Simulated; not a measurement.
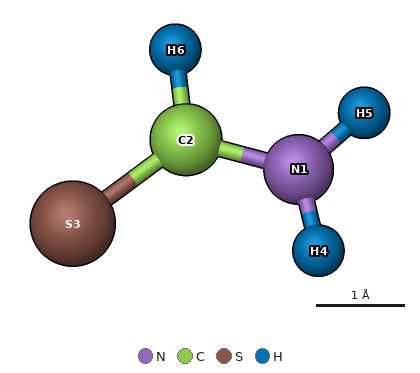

Fig. 1: The structure as given in the input (ball-and-stick view, seen at a tilt; atoms are numbered from 1 in the order of the input).

**Geometry relaxation of CH3NS**

CH3NS, SMILES NC=S, computed with B3LYP/6-31G*, RKS.

The geometry comes from this level: PBE0-D4/def2-TZVP. Figures and captions count atoms from 1; the log counts them from 0 in places.

Input:
```yaml
crystal:
  periodic: [false, false, false]
  atoms:
    - {symbol: N, position_ang: [-0.636300, -0.048520, -0.353380]}
    - {symbol: C, position_ang: [0.513110, 0.141070, 0.297200]}
    - {symbol: S, position_ang: [1.569440, -1.020450, 0.735440]}
    - {symbol: H, position_ang: [-0.905950, -0.983900, -0.612500]}
    - {symbol: H, position_ang: [-1.239950, 0.718840, -0.591650]}
    - {symbol: H, position_ang: [0.699650, 1.192950, 0.524900]}
basis:
  gaussian: {orbitals: "6-31G*"}
output: {orbitals: {seedname: orbitals}}
total_charge: 0
relax: {f_tol: 0.002}
hamiltonian: {xc: {name: B3LYP}}
```

Run on 1 thread of Arm Neoverse V2, 24 GiB of memory available, shared host.

Launched with:
```bash
dft run in.yaml --threads 1 --pin off --max-ram 3480MiB --events-out events.jsonl --progress --plain --runs-dir runs
```

The program's output:
```
The last accepted step is kept in runs//last_step.txt (removed where the run ends without a failure and the disk answers)
Functional definition: B3LYP
  name "B3LYP"
  parameter a0 = 0.2
  parameter ax = 0.72
  parameter ac = 0.81
  exchange = (1 - a0 - ax)*slater_x + ax*b88_x + a0*exact_x
  correlation = (1 - ac)*vwn_rpa_c + ac*lyp_c
601 factors; integrals over basis functions are off by at most 4.1e-4 eV
mean field evaluation 1: about -13407.5350 eV, gradient 4.1e1 eV
mean field evaluation 2: about -13403.9436 eV, gradient 5.7e1 eV
mean field evaluation 4: about -13411.0337 eV, gradient 2.3e0 eV
mean field evaluation 8: about -13411.0479 eV, gradient 2.3e-1 eV
mean field -13411.04807787 eV, -492.8469265270 hartree, gradient 3.3e-5 eV, S^2 0.000000; 0 other end points of the search recorded, 0 dependent functions left out
the calculation of the forces begins
reference -13411.04826497 eV, -492.8469334026 hartree; 16, 16 occupied and 39, 39 virtual orbitals, 601 factors
relax step   1: F+E_penalty+E_count = -13411.04807787 eV  Δ(F+E_penalty+E_count) = +0.000e0 eV  max|allowed force component| = 5.749e-1 eV/Å  Δτ_max = 0.0000 Å  (24 SCF iters, accepted)
these checks for a lower state are left out or cut short: starts, cluster_reference, orbital_swaps, neighbouring_geometries, increment
601 factors; integrals over basis functions are off by at most 4.1e-4 eV
mean field evaluation 16: about -13411.0562 eV, gradient 6.9e-1 eV
mean field -13411.05868388 eV, -492.8473162904 hartree, gradient 3.4e-5 eV, S^2 0.000000; 0 other end points of the search recorded, 0 dependent functions left out
the calculation of the forces begins
reference -13411.05887129 eV, -492.8473231775 hartree; 16, 16 occupied and 39, 39 virtual orbitals, 601 factors
relax step   2: F+E_penalty+E_count = -13411.05868388 eV  Δ(F+E_penalty+E_count) = -1.061e-2 eV  max|allowed force component| = 2.643e-1 eV/Å  Δτ_max = 0.0141 Å  (25 SCF iters, accepted)
these checks for a lower state are left out or cut short: starts, cluster_reference, orbital_swaps, neighbouring_geometries, increment
601 factors; integrals over basis functions are off by at most 4.1e-4 eV
mean field -13411.06068012 eV, -492.8473896511 hartree, gradient 1.1e-5 eV, S^2 0.000000; 0 other end points of the search recorded, 0 dependent functions left out
the calculation of the forces begins
reference -13411.06086768 eV, -492.8473965438 hartree; 16, 16 occupied and 39, 39 virtual orbitals, 601 factors
relax step   3: F+E_penalty+E_count = -13411.06068012 eV  Δ(F+E_penalty+E_count) = -1.996e-3 eV  max|allowed force component| = 4.611e-2 eV/Å  Δτ_max = 0.0087 Å  (24 SCF iters, accepted)
these checks for a lower state are left out or cut short: starts, cluster_reference, orbital_swaps, neighbouring_geometries, increment
601 factors; integrals over basis functions are off by at most 4.1e-4 eV
mean field evaluation 32: about -13411.0607 eV, gradient 1.5e-5 eV
mean field -13411.06066604 eV, -492.8473891337 hartree, gradient 1.5e-5 eV, S^2 0.000000; 0 other end points of the search recorded, 0 dependent functions left out
the calculation of the forces begins
reference -13411.06085357 eV, -492.8473960250 hartree; 16, 16 occupied and 39, 39 virtual orbitals, 601 factors
relax step   4: F+E_penalty+E_count = -13411.06066604 eV  Δ(F+E_penalty+E_count) = +1.408e-5 eV  max|allowed force component| = 3.397e-2 eV/Å  Δτ_max = 0.0032 Å  (22 SCF iters, rejected (line search))
these checks for a lower state are left out or cut short: starts, cluster_reference, orbital_swaps, neighbouring_geometries, increment
601 factors; integrals over basis functions are off by at most 4.1e-4 eV
mean field -13411.06072265 eV, -492.8473912138 hartree, gradient 7.0e-5 eV, S^2 0.000000; 0 other end points of the search recorded, 0 dependent functions left out
the calculation of the forces begins
reference -13411.06091019 eV, -492.8473981058 hartree; 16, 16 occupied and 39, 39 virtual orbitals, 601 factors
relax step   5: F+E_penalty+E_count = -13411.06072265 eV  Δ(F+E_penalty+E_count) = -4.252e-5 eV  max|allowed force component| = 9.625e-3 eV/Å  Δτ_max = 0.0015 Å  (19 SCF iters, accepted)
these checks for a lower state are left out or cut short: starts, cluster_reference, orbital_swaps, neighbouring_geometries, increment
601 factors; integrals over basis functions are off by at most 4.1e-4 eV
mean field -13411.06072965 eV, -492.8473914714 hartree, gradient 1.8e-5 eV, S^2 0.000000; 0 other end points of the search recorded, 0 dependent functions left out
the calculation of the forces begins
reference -13411.06091720 eV, -492.8473983634 hartree; 16, 16 occupied and 39, 39 virtual orbitals, 601 factors
relax step   6: F+E_penalty+E_count = -13411.06072965 eV  Δ(F+E_penalty+E_count) = -7.008e-6 eV  max|allowed force component| = 1.288e-3 eV/Å  Δτ_max = 0.0007 Å  (18 SCF iters, accepted)
```

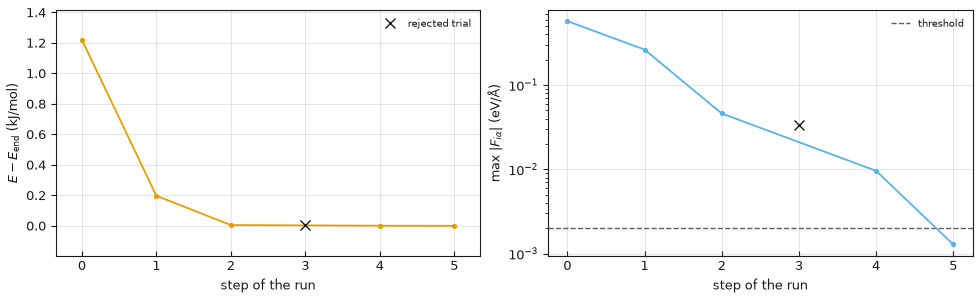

Fig. 2: Progress of the relaxation, step by step (the first geometry is step 0 here and step 1 in the log).

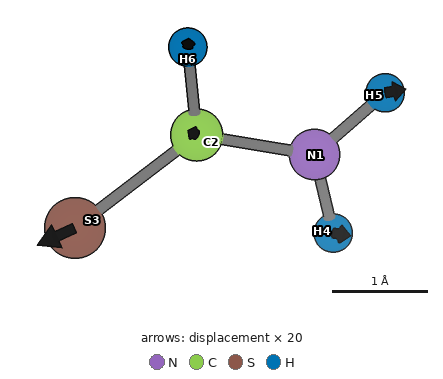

Fig. 3: The starting structure with the displacements as black arrows, magnified 20 times (ball-and-stick view, seen at a tilt). The two geometries are laid on each other by the best rigid fit. S3 moves most after the best rigid fit: 0.022 Å. By element the largest moves are S 0.022 Å, H 0.012 Å, C 0.006 Å, N 0.004 Å. Distances before and after: C2–S3 1.630 → 1.650 Å, N1–C2 1.334 → 1.344 Å, N1–H5 1.005 → 1.011 Å, N1–H4 1.007 → 1.013 Å. After 5 geometry steps the energy has fallen by 1.22 kJ/mol. Largest force component: 0.57 eV/Å at the start, 0.0013 eV/Å at the end. The line search rejected the trial step at point 3 (counted from 0) and went back. (Atoms are counted from 1 in the order of the input.)

```
601 factors; integrals over basis functions are off by at most 4.1e-4 eV
mean field -13411.06072965 eV, -492.8473914714 hartree, gradient 1.8e-5 eV, S^2 0.000000; 1 other end points of the search recorded, 0 dependent functions left out
the calculation of the forces begins
reference -13411.06091720 eV, -492.8473983634 hartree; 16, 16 occupied and 39, 39 virtual orbitals, 601 factors
Total energy: -13411.06091720 eV, -492.8473983634 hartree
Atom 0 at    -0.639571    -0.046935    -0.355024 Å, force     0.000067    -0.001288    -0.000129 eV/Å
Atom 1 at     0.517937     0.143852     0.300179 Å, force    -0.000008    -0.000238    -0.000145 eV/Å
Atom 2 at     1.586971    -1.031847     0.743725 Å, force    -0.000021    -0.000078    -0.000006 eV/Å
Atom 3 at    -0.914872    -0.985289    -0.617616 Å, force     0.000047     0.000823     0.000172 eV/Å
Atom 4 at    -1.250206     0.721508    -0.596811 Å, force    -0.000085     0.000236    -0.000033 eV/Å
Atom 5 at     0.699742     1.198701     0.525558 Å, force    -0.000000     0.000546     0.000140 eV/Å
Dipole moment:    -0.781978     0.451466    -0.373290 e Å
```

Trajectory as extended XYZ (Å, eV, eV/Å), 6 frames, from step=1 to step=6:
```
6
Properties=species:S:1:pos:R:3:forces:R:3 step=1 energy=-13411.04808
N    -0.6363   -0.0485   -0.3534   -0.2091   0.0139  -0.1126
C     0.5131    0.1411    0.2972    0.0078   0.5063   0.0650
S     1.5694   -1.0205    0.7354    0.5410  -0.5749   0.2269
H    -0.9060   -0.9839   -0.6125   -0.1095  -0.2054  -0.0845
H    -1.2400    0.7188   -0.5917   -0.2027   0.1693  -0.0904
H     0.6996    1.1929    0.5249   -0.0276   0.0907  -0.0044
6
Properties=species:S:1:pos:R:3:forces:R:3 step=2 energy=-13411.05868
N    -0.6393   -0.0478   -0.3549   -0.0279  -0.0007  -0.0152
C     0.5168    0.1415    0.2993   -0.0884   0.2605  -0.0180
S     1.5811   -1.0259    0.7412    0.2319  -0.2642   0.0954
H    -0.9123   -0.9858   -0.6163   -0.0414  -0.0404  -0.0273
H    -1.2466    0.7221   -0.5948   -0.0564   0.0287  -0.0273
H     0.7003    1.1959    0.5255   -0.0178   0.0161  -0.0074
6
Properties=species:S:1:pos:R:3:forces:R:3 step=3 energy=-13411.06068
N    -0.6401   -0.0470   -0.3554    0.0361  -0.0119   0.0171
C     0.5182    0.1428    0.2998   -0.0361   0.0461  -0.0089
S     1.5875   -1.0310    0.7442    0.0139  -0.0256   0.0031
H    -0.9152   -0.9855   -0.6177   -0.0096   0.0042  -0.0051
H    -1.2495    0.7226   -0.5963   -0.0068  -0.0042  -0.0043
H     0.6990    1.1981    0.5253    0.0024  -0.0086  -0.0019
6
Properties=species:S:1:pos:R:3:forces:R:3 step=4 energy=-13411.06067 accepted=F
N    -0.6399   -0.0476   -0.3553    0.0045   0.0340   0.0062
C     0.5175    0.1449    0.3000    0.0103  -0.0303   0.0029
S     1.5861   -1.0314    0.7434    0.0046  -0.0011   0.0020
H    -0.9150   -0.9862   -0.6179    0.0058   0.0061   0.0041
H    -1.2504    0.7211   -0.5968   -0.0042  -0.0068  -0.0033
H     0.7017    1.1991    0.5267   -0.0210  -0.0019  -0.0118
6
Properties=species:S:1:pos:R:3:forces:R:3 step=5 energy=-13411.06072
N    -0.6398   -0.0471   -0.3550    0.0052   0.0027   0.0061
C     0.5175    0.1437    0.3008    0.0064   0.0003  -0.0096
S     1.5872   -1.0317    0.7437   -0.0034   0.0001   0.0019
H    -0.9148   -0.9854   -0.6179   -0.0025   0.0001  -0.0006
H    -1.2499    0.7218   -0.5967   -0.0026  -0.0025  -0.0015
H     0.6998    1.1987    0.5251   -0.0031  -0.0008   0.0036
6
Properties=species:S:1:pos:R:3:forces:R:3 step=6 energy=-13411.06073
N    -0.6396   -0.0469   -0.3550    0.0001  -0.0013  -0.0001
C     0.5179    0.1439    0.3002    0.0000  -0.0002  -0.0001
S     1.5870   -1.0318    0.7437    0.0000  -0.0001   0.0000
H    -0.9149   -0.9853   -0.6176    0.0000   0.0008   0.0002
H    -1.2502    0.7215   -0.5968   -0.0001   0.0002   0.0000
H     0.6997    1.1987    0.5256    0.0000   0.0005   0.0001
```

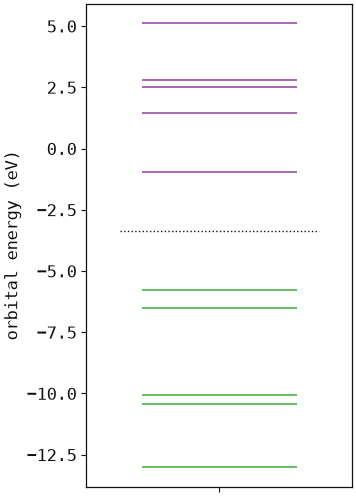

Fig. 4: Orbital energies near the frontier; the dotted line parts filled from empty levels, and levels within 0.02 eV of each other stand side by side. Highest filled −5.79 eV, lowest empty −0.94 eV, 4.85 eV apart.

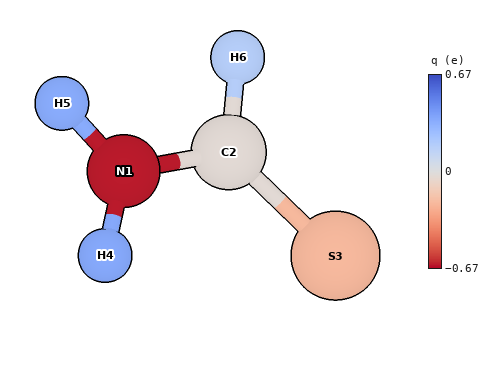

Fig. 5: Mulliken charges, as the colour of each atom (ball-and-stick view, seen at an oblique angle; atoms are numbered from 1 in the order of the input). By element: N −0.64, C −0.03, S −0.22 and H +0.18 to +0.36 e.

Summary:

- outcome: converged
- total energy: −492.847398 hartree
- basis functions: 55
- largest force: 0.001 eV/Å
- SCF solution under orbital rotations: stable
- HOMO: −5.79 eV
- LUMO: −0.94 eV
- dipole moment: 4.69 D
- wall time: 11 s
- peak memory: 0.12 GiB
